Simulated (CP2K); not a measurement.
# Styrene: bond lengths and angles

Styrene (C₈H₈), its geometry optimised with PBE in CP2K. Hydrogen atoms carry no label.

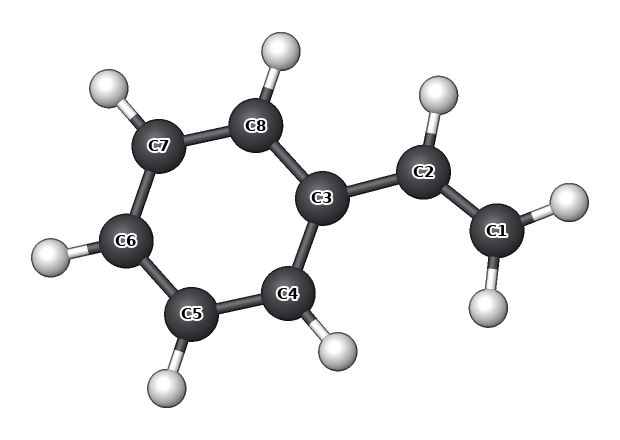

All atoms other than hydrogen lie in one plane, to within 0.01 Å. Among the bonds without hydrogen the shortest is a C–C bond with 1.344 Å, the longest a C–C bond with 1.469 Å. The six bonds of the carbon ring measure 1.393–1.410 Å, between a single bond (about 1.54 Å) and a double bond (about 1.34 Å), as usual in a benzene ring. As a rule a carbon–carbon single bond measures about 1.54 Å, a double bond 1.34 Å and a triple bond 1.20 Å, so the lengths tell the bonds apart.

| bond | length (Å) |
| --- | --- |
| C1–C2 | 1.344 |
| C2–C3 | 1.469 |
| C3–C4 | 1.410 |
| C3–C8 | 1.409 |
| C4–C5 | 1.393 |
| C5–C6 | 1.401 |
| C6–C7 | 1.398 |
| C7–C8 | 1.396 |

| angle | degrees |
| --- | --- |
| C1–C2–C3 | 127.6 |
| C2–C3–C4 | 123.3 |
| C2–C3–C8 | 118.8 |
| C4–C3–C8 | 117.9 |
| C3–C4–C5 | 120.9 |
| C4–C5–C6 | 120.5 |
| C5–C6–C7 | 119.4 |
| C6–C7–C8 | 120.1 |
| C3–C8–C7 | 121.3 |

Run time: 2.2 min on 2 threads of Arm Neoverse V1, shared host (CP2K, relaxation, PBE, C8H8, 16 atoms, basis TZV2P-MOLOPT).
